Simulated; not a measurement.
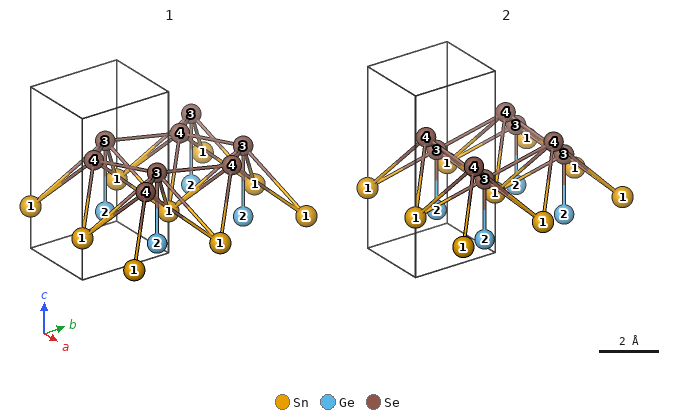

Two geometries of solid SnGeSe2 (a generated structure, set up in P3m1) (coarse preliminary run), drawn at one scale. One is the start of a relaxation, the other its converged end. Style: ball-and-stick. Shown: the cell of the calculation, repeated 2 × 2 × 1 with one cell outlined, slightly off an axis.

Theory: DFT PBE, scalar-relativistic, plane waves, PAW. Settings: plane-wave cutoff 420 eV; k-point mesh 6 × 6 × 4; occupations gaussian; smearing width 0.1 eV; no spin polarisation; cell and atoms relaxed; force threshold 0.04 eV/Å; at most 70 steps.

Q: Which of the two is the end point?

A: Structure 1 is the relaxed one. Over 7 accepted moves (8 points after the start) the energy falls by 2.100 eV per cell of the calculation. The largest force component goes from 7.3 to 0.028 eV/Å. The pressure goes from 13.24 to −0.11 GPa. The SCF was repeated once at an unchanged geometry on a basis and grid sized afresh for the cell, which shifted the energy by 1.6 meV per cell of the calculation at most. Se3 moves most relative to the cell: 0.67 Å along +c. Largest moves by element: Se 0.67 Å, Sn 0.41 Å, Ge 0.04 Å. The drawn cell changes as follows: a = b 4.430 → 4.792 Å (+8.2 %), c 6.444 → 5.721 Å (−11.2 %); the volume changes by +3.9 %. Near-neighbour distances that change, for instance: Sn1–Se3 2.788 → 3.453 Å, Ge2–Se3 2.127 → 2.511 Å, Sn1–Se4 3.377 → 3.458 Å, Se3–Se4 2.782 → 2.767 Å. Among the angles between lasting bonds that change: Ge2–Se3–Se4 113.2° → 90.2°, Se4–Se3–Se4 105.5° → 120.0°. The space group stays P3m1 (No. 156). Cost: 98 s on 1 thread of Arm Neoverse V2, with other jobs on the host, peak memory 0.41 GiB.

Limits of the set-up: layers or molecules are held without a dispersion correction, so their spacing is unreliable.
